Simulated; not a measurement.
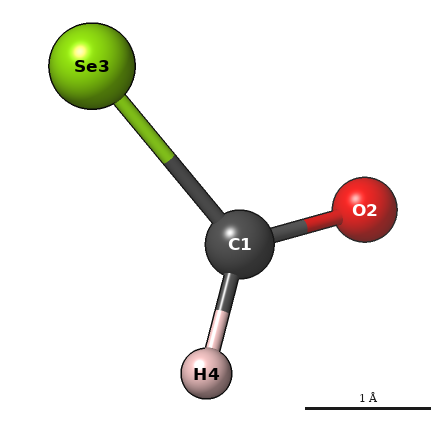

Numbered structure. Charge 0, doublet. The computed structure is the end point of a PBE-D4/def2-SVP optimisation. No frequency run is at hand to confirm it as a minimum.

### What is the geometry at C1?

C1 has 3 neighbours (O2 at 1.22, Se3 at 1.91, H4 at 1.12 Å); the arrangement is trigonal planar.

Timing: the calculation behind this (4 atoms in its input) took 13 s of wall time on 2 threads of Arm Neoverse V1. The host was shared, and the program was a development build.
